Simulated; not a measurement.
System: Y₂Sb₄W.

Input

```
crystal:
  lattice:
    - [4.8959673676, 0.0, 0.0]
    - [0.0, 2.2045777765, 8.3026044587]
    - [0.0, -2.2045777765, 8.3026044587]
  atoms:
    - { symbol: "Y", position: [0.0, 0.0994942139, 0.0994942139] }
    - { symbol: "Y", position: [0.5, 0.8972907229, 0.8972907229] }
    - { symbol: Sb, position: [0.0, 0.4612858278, 0.4612858278] }
    - { symbol: Sb, position: [0.5, 0.579224355, 0.579224355] }
    - { symbol: Sb, position: [0.0, 0.7250501707, 0.7250501707] }
    - { symbol: Sb, position: [0.5, 0.2459806653, 0.2459806653] }
    - { symbol: W, position: [0.0, 0.3066735444, 0.3066735444] }
kpoints:
  mp_grid: { grid: [6, 6, 6] }
hamiltonian:
  xc: r2scan
  dispersion: rvv10
scf:
  occupations: { method: fermi_dirac, width: 0.03 }
relax:
  f_tol: 0.01
  cell: {}
  max_steps: 120
output:
  write_density: true
  write_potential: true
  elf: true
  volumetric_format: npy
```

Launched as:

```sh
dft run input.yaml --threads 4 --pin off --max-ram 4608MiB --backend cpu --events-out ev --progress --plain --runs-dir out
```

Below, planes, directions and counts refer to the conventional cell (a = 4.91 Å, b = 4.46 Å, c = 16.71 Å, α = 90.00°, β = 90.00°, γ = 90.00°).

The fields are those of the run's last geometry, not of the input's.

Space group Amm2; a cell that goes back to a database of computed crystals (as listed there, or changed since), not necessarily the ambient phase; started from the Nd2Sn4Rh-38 prototype, which need not be the ambient phase.

Method: DFT, r2SCAN+rVV10, plane waves, PAW.

### What will maps of the valence pseudo-density and electron localisation function show?

Sb–W (2.56 Å): ρ is about 0.54 e/Å³ halfway; the ELF is about 0.45 at the midpoint.
Y–W (3.42 Å): ρ at the midpoint is about 0.17 e/Å³; the ELF is about 0.35 at the midpoint: no shared electron pair shows on this line.

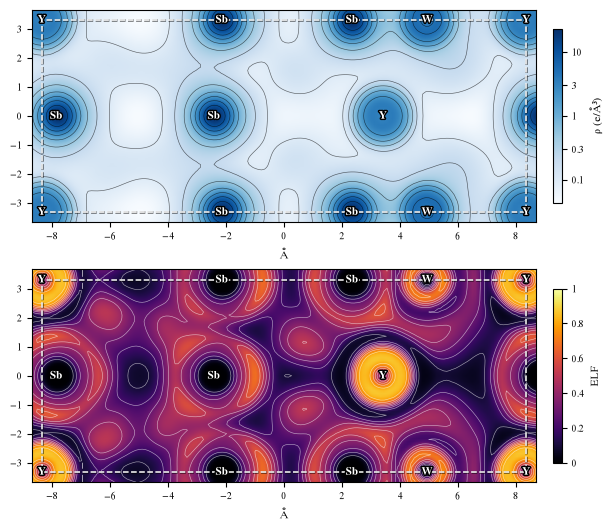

Computed valence pseudo-density and electron localisation function on the (110) plane of the conventional cell, in this order. 

Core electrons are frozen (PAW), and the valence fields are smoothed inside the atomic spheres.

Timing: the r2SCAN+rVV10 relaxation behind this (7 atoms in its input) took 5.4 min on 4 threads of Arm Neoverse V1, with a peak memory of 1.6 GiB. The host was shared, and the program was a development build.
